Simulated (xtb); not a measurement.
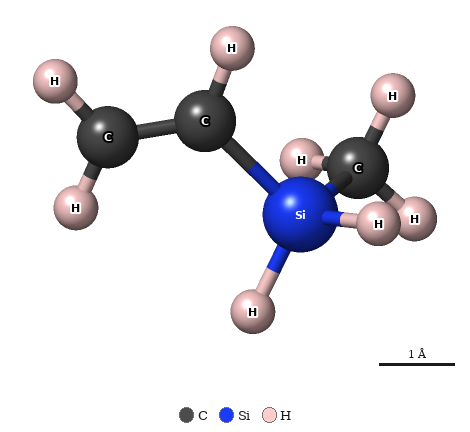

*The input geometry (ball-and-stick view, seen at a tilt).*

Bond lengths as drawn: C–C 1.32 Å, C–H 1.08 to 1.09 Å, C–Si 1.88 to 1.90 Å and H–Si 1.47 Å.

# Geometry relaxation of C$_{3}$H$_{8}$Si (part 1 of 4)

System: C$_{3}$H$_{8}$Si.
Method: GFN2-xTB, ALPB solvent ethylacetate (xtb 6.7.1 later snapshot).

The geometry comes from this level: GFN2-xTB.

The program's output
```
* xtb version 6.7.1
   ID    Z sym.   atoms
    1    6 C      1, 2, 4
    2   14 Si     3
    3    1 H      5-12

           -------------------------------------------------
          |                Calculation Setup                |
           -------------------------------------------------

          program call               : xtb input.xyz --alpb ethylacetate --ohess tight
          coordinate file            : input.xyz
          omp threads                :                     1

           -------------------------------------------------
          |                 G F N 2 - x T B                 |
           -------------------------------------------------

      * Hamiltonian:
        H0-scaling (s, p, d)           1.850000    2.230000    2.230000
        zeta-weighting                 0.500000
      * Dispersion:
        s8                             2.700000
        a1                             0.520000
        a2                             5.000000
        s9                             5.000000
      * Repulsion:
        kExp                           1.500000    1.000000
        rExp                           1.000000
      * Coulomb:
        alpha                          2.000000
        third order                    shell-resolved
        anisotropic                    true
        a3                             3.000000
        a5                             4.000000
        cn-shift                       1.200000
        cn-exp                         4.000000
        max-rad                        5.000000

      * Solvation model:               ALPB
        Solvent                        ethylacetate
        Parameter file                 internal GFN2-xTB/ALPB
        Dielectric constant                6.0200E+00
        Reference state                gsolv [1 M gas/solution]
        Free energy shift                  2.4188E-03 Eh       1.5178E+00 kcal/mol
        Temperature                        2.9815E+02 K
        Density                            8.8300E-01 kg/L
        Solvent mass                       7.2106E+01 g/mol
        Interaction kernel             P16
        Born radius scaling (c1)           1.6473E+00
        Born radii integrator          GBOBC
        Born offset                        0.0000E+00 a0       0.0000E+00 AA
        H-bond correction              true
        Ion screening                  false
        Surface tension                    1.0000E-05 Eh       1.5569E+01 dyn/cm
        Grid points                               230 per atom

          ...................................................
          :                      SETUP                      :
          :.................................................:
          :  # basis functions                  30          :
          :  # atomic orbitals                  29          :
          :  # shells                           17          :
          :  # electrons                        24          :
          :  max. iterations                   250          :
          :  Hamiltonian                  GFN2-xTB          :
          :  restarted?                      false          :
          :  GBSA solvation                   true          :
          :  PC potential                    false          :
          :  electronic temp.          300.0000000     K    :
          :  accuracy                    1.0000000          :
          :  -> integral cutoff          0.2500000E+02      :
          :  -> integral neglect         0.1000000E-07      :
          :  -> SCF convergence          0.1000000E-05 Eh   :
          :  -> wf. convergence          0.1000000E-03 e    :
          :  Broyden damping             0.4000000          :
          :  net charge                          0          :
          :  unpaired electrons                  0          :
          ...................................................

 iter      E             dE          RMSdq      gap      omega  full diag
   1    -12.3160172 -0.123160E+02  0.500E+00    4.86       0.0  T
   2    -12.3775715 -0.615542E-01  0.236E+00    4.57       1.0  T
   3    -12.3782180 -0.646565E-03  0.168E+00    4.52       1.0  T
   4    -12.3817072 -0.348918E-02  0.702E-01    4.49       1.0  T
   5    -12.3809709  0.736273E-03  0.461E-01    4.56       1.0  T
   6    -12.3819527 -0.981800E-03  0.235E-01    4.52       1.0  T
   7    -12.3820421 -0.893824E-04  0.854E-02    4.52       1.0  T
   8    -12.3820424 -0.293440E-06  0.304E-02    4.52       1.0  T
   9    -12.3820437 -0.129989E-05  0.120E-02    4.53       2.4  T
  10    -12.3820439 -0.169230E-06  0.470E-03    4.53       6.1  T
  11    -12.3820439 -0.220808E-07  0.275E-03    4.53      10.5  T
  12    -12.3820439 -0.234359E-07  0.857E-04    4.53      33.7  T
  13    -12.3820439 -0.264335E-08  0.121E-04    4.53     239.2  T

   *** convergence criteria satisfied after 13 iterations ***

         #    Occupation            Energy/Eh            Energy/eV
      -------------------------------------------------------------
         1        2.0000           -0.7206170             -19.6090
       ...           ...                  ...                  ...
         6        2.0000           -0.4656115             -12.6699
         7        2.0000           -0.4646178             -12.6429
         8        2.0000           -0.4506773             -12.2636
         9        2.0000           -0.4225074             -11.4970
        10        2.0000           -0.4151890             -11.2979
        11        2.0000           -0.3993733             -10.8675
        12        2.0000           -0.3909969             -10.6396 (HOMO)
        13                         -0.2246951              -6.1143 (LUMO)
        14                         -0.1620582              -4.4098
        15                         -0.1536402              -4.1808
        16                         -0.1429407              -3.8896
        17                         -0.0521523              -1.4191
       ...                                ...                  ...
        29                          0.7107523              19.3406
      -------------------------------------------------------------
                  HL-Gap            0.1663018 Eh            4.5253 eV
             Fermi-level           -0.3078460 Eh           -8.3769 eV

 SCC (total)                   0 d,  0 h,  0 min,  0.007 sec
 SCC setup                      ...        0 min,  0.000 sec (  4.287%)
 Dispersion                     ...        0 min,  0.000 sec (  0.752%)
 classical contributions        ...        0 min,  0.000 sec (  0.175%)
 integral evaluation            ...        0 min,  0.001 sec (  9.976%)
 iterations                     ...        0 min,  0.004 sec ( 64.495%)
 molecular gradient             ...        0 min,  0.001 sec ( 19.011%)
 printout                       ...        0 min,  0.000 sec (  1.050%)

         :::::::::::::::::::::::::::::::::::::::::::::::::::::
         ::                     SUMMARY                     ::
         :::::::::::::::::::::::::::::::::::::::::::::::::::::
         :: total energy             -12.181748739397 Eh    ::
         :: w/o Gsasa/hb/shift       -12.176348625117 Eh    ::
         :: gradient norm              0.001233811082 Eh/a0 ::
         :: HOMO-LUMO gap              4.525302266460 eV    ::
         ::.................................................::
         :: SCC energy               -12.382035482378 Eh    ::
         :: -> isotropic ES            0.015429584866 Eh    ::
         :: -> anisotropic ES          0.004844483552 Eh    ::
         :: -> anisotropic XC          0.009954998229 Eh    ::
         :: -> dispersion             -0.006311247381 Eh    ::
         :: -> Gsolv                  -0.005447046293 Eh    ::
         ::    -> Gelec               -0.000046932014 Eh    ::
         ::    -> Gsasa               -0.007542387371 Eh    ::
         ::    -> Ghb                 -0.000276523615 Eh    ::
         ::    -> Gshift               0.002418796707 Eh    ::
         :: repulsion energy           0.200286742981 Eh    ::
         :: add. restraining           0.000000000000 Eh    ::
         :: total charge               0.000000000000 e     ::
         :::::::::::::::::::::::::::::::::::::::::::::::::::::

      -----------------------------------------------------------
     |                   =====================                   |
     |                        A N C O P T                        |
     |                   =====================                   |
     |               Approximate Normal Coordinate               |
     |                Rational Function Optimizer                |
      -----------------------------------------------------------

          ...................................................
          :                      SETUP                      :
          :.................................................:
          :   optimization level             tight          :
          :   max. optcycles                   200          :
          :   ANC micro-cycles                  20          :
          :   degrees of freedom                30          :
          :.................................................:
          :   RF solver                   davidson          :
          :   write xtbopt.log                true          :
          :   linear?                        false          :
          :   energy convergence         0.1000000E-05 Eh   :
          :   grad. convergence          0.8000000E-03 Eh/α :
          :   maximum RF displ.          1.0000000          :
          :   Hlow (freq-cutoff)         0.1000000E-01      :
          :   Hmax (freq-cutoff)         5.0000000          :
          :   S6 in model hess.         20.0000000          :
          ...................................................

generating ANC from exact Hessian ...
Using Lindh-Hessian (1995)
 Shifting diagonal of input Hessian by    8.0250282908156320E-003
 Lowest  eigenvalues of input Hessian
    0.000000    0.000000    0.000000    0.000000    0.000000    0.000000
    0.010000    0.011473    0.012376    0.017053    0.019231    0.020234
    0.024525    0.028820    0.035500    0.040516    0.044667    0.054164
 Highest eigenvalues
    0.930675    1.020603    1.085183    1.087645    1.388796    1.859814

........................................................................
.............................. CYCLE    1 ..............................
........................................................................

 iter      E             dE          RMSdq      gap      omega  full diag
   1    -12.3820439 -0.123820E+02  0.215E-05    4.53       0.0  T
   2    -12.3820439 -0.139799E-11  0.932E-06    4.53    3097.1  T
   3    -12.3820439 -0.373035E-12  0.591E-06    4.53    4887.0  T
     SCC iter.                  ...        0 min,  0.001 sec
     gradient                   ...        0 min,  0.001 sec
 * total energy  :   -12.1817487 Eh     change       -0.2832401E-10 Eh
   gradient norm :     0.0012339 Eh/α   predicted     0.0000000E+00 (-100.00%)
   displ. norm   :     0.0258649 α      lambda       -0.8603180E-05
   maximum displ.:     0.0213345 α      in ANC's #1, #4, #8, ...

........................................................................
.............................. CYCLE    2 ..............................
........................................................................

 iter      E             dE          RMSdq      gap      omega  full diag
   1    -12.3811612 -0.123812E+02  0.319E-02    4.52       0.0  T
   2    -12.3811614 -0.109391E-06  0.207E-02    4.52       1.4  T
   3    -12.3811613  0.864762E-07  0.591E-03    4.52       4.9  T
   4    -12.3811614 -0.118081E-06  0.247E-03    4.52      11.7  T
   5    -12.3811614  0.918659E-08  0.146E-03    4.52      19.7  T
   6    -12.3811614 -0.103448E-07  0.567E-04    4.52      50.9  T
   7    -12.3811614 -0.831543E-09  0.140E-04    4.52     205.7  T
     SCC iter.                  ...        0 min,  0.002 sec
     gradient                   ...        0 min,  0.001 sec
 * total energy  :   -12.1817557 Eh     change       -0.6947969E-05 Eh
   gradient norm :     0.0004534 Eh/α   predicted    -0.4304017E-05 ( -38.05%)
   displ. norm   :     0.0223244 α      lambda       -0.2833567E-05
   maximum displ.:     0.0199162 α      in ANC's #1, #10, #4, ...

........................................................................
.............................. CYCLE    3 ..............................
........................................................................

 iter      E             dE          RMSdq      gap      omega  full diag
   1    -12.3810670 -0.123811E+02  0.221E-02    4.52       0.0  T
   2    -12.3810670 -0.121448E-07  0.136E-02    4.52       2.1  T
   3    -12.3810670  0.140744E-08  0.195E-03    4.52      14.8  T
   4    -12.3810670 -0.527603E-08  0.134E-03    4.52      21.5  T
   5    -12.3810670  0.300508E-09  0.635E-04    4.52      45.5  T
   6    -12.3810670 -0.191110E-08  0.182E-04    4.52     158.9  T
     SCC iter.                  ...        0 min,  0.001 sec
     gradient                   ...        0 min,  0.001 sec
 * total energy  :   -12.1817577 Eh     change       -0.2043464E-05 Eh
   gradient norm :     0.0005713 Eh/α   predicted    -0.1416678E-05 ( -30.67%)
   displ. norm   :     0.0220228 α      lambda       -0.2793714E-05
   maximum displ.:     0.0208031 α      in ANC's #1, #4, #3, ...

........................................................................
.............................. CYCLE    4 ..............................
........................................................................

 iter      E             dE          RMSdq      gap      omega  full diag
   1    -12.3812476 -0.123812E+02  0.207E-02    4.52       0.0  T
   2    -12.3812476 -0.187805E-07  0.126E-02    4.52       2.3  T
   3    -12.3812476 -0.123939E-08  0.223E-03    4.52      13.0  T
   4    -12.3812476 -0.478170E-08  0.133E-03    4.52      21.6  T
   5    -12.3812476  0.101679E-08  0.714E-04    4.52      40.4  T
   6    -12.3812476 -0.107681E-08  0.195E-04    4.52     148.4  T
     SCC iter.                  ...        0 min,  0.001 sec
     gradient                   ...        0 min,  0.001 sec
 * total energy  :   -12.1817607 Eh     change       -0.2972282E-05 Eh
   gradient norm :     0.0003788 Eh/α   predicted    -0.1395838E-05 ( -53.04%)
   displ. norm   :     0.0188928 α      lambda       -0.1979102E-05
   maximum displ.:     0.0176929 α      in ANC's #1, #2, #15, ...

........................................................................
.............................. CYCLE    5 ..............................
........................................................................

 iter      E             dE          RMSdq      gap      omega  full diag
   1    -12.3814262 -0.123814E+02  0.170E-02    4.52       0.0  T
   2    -12.3814262 -0.647445E-08  0.102E-02    4.52       2.8  T
   3    -12.3814262 -0.204229E-08  0.106E-03    4.52      27.2  T
   4    -12.3814262 -0.883045E-09  0.675E-04    4.52      42.8  T
   5    -12.3814262 -0.377831E-09  0.131E-04    4.52     220.1  T
     SCC iter.                  ...        0 min,  0.001 sec
     gradient                   ...        0 min,  0.001 sec
 * total energy  :   -12.1817630 Eh     change       -0.2274263E-05 Eh
   gradient norm :     0.0002839 Eh/α   predicted    -0.9906792E-06 ( -56.44%)
   displ. norm   :     0.0211104 α      lambda       -0.1636233E-05
   maximum displ.:     0.0185540 α      in ANC's #1, #2, #4, ...

........................................................................
.............................. CYCLE    6 ..............................
........................................................................

 iter      E             dE          RMSdq      gap      omega  full diag
   1    -12.3814274 -0.123814E+02  0.204E-02    4.52       0.0  T
   2    -12.3814274 -0.610849E-08  0.122E-02    4.52       2.4  T
   3    -12.3814274  0.582922E-08  0.148E-03    4.52      19.5  T
   4    -12.3814274 -0.906414E-08  0.849E-04    4.52      34.0  T
   5    -12.3814274  0.166066E-09  0.384E-04    4.52      75.3  T
     SCC iter.                  ...        0 min,  0.001 sec
     gradient                   ...        0 min,  0.001 sec
 * total energy  :   -12.1817652 Eh     change       -0.2185449E-05 Eh
   gradient norm :     0.0002834 Eh/α   predicted    -0.8175815E-06 ( -62.59%)
   displ. norm   :     0.0280720 α      lambda       -0.2021936E-05
   maximum displ.:     0.0237343 α      in ANC's #1, #2, #5, ...

........................................................................
.............................. CYCLE    7 ..............................
........................................................................

 iter      E             dE          RMSdq      gap      omega  full diag
   1    -12.3813675 -0.123814E+02  0.267E-02    4.52       0.0  T
   2    -12.3813675 -0.921703E-08  0.160E-02    4.52       1.8  T
   3    -12.3813675  0.108686E-07  0.209E-03    4.52      13.8  T
   4    -12.3813675 -0.161191E-07  0.128E-03    4.52      22.5  T
   5    -12.3813675 -0.865265E-09  0.231E-04    4.52     124.7  T
   6    -12.3813675 -0.377691E-09  0.122E-04    4.52     237.1  T
     SCC iter.                  ...        0 min,  0.002 sec
     gradient                   ...        0 min,  0.001 sec
 * total energy  :   -12.1817679 Eh     change       -0.2741435E-05 Eh
   gradient norm :     0.0002754 Eh/α   predicted    -0.1011445E-05 ( -63.11%)
   displ. norm   :     0.0325915 α      lambda       -0.2132959E-05
   maximum displ.:     0.0288683 α      in ANC's #1, #2, #3, ...
```

The xtb run behind this (12 atoms in its input) took 0.36 s of wall time on one thread of Arm Neoverse V1. Launch command: `xtb input.xyz --alpb ethylacetate --ohess tight | tee out.txt`. The host was shared, so the time is rough.
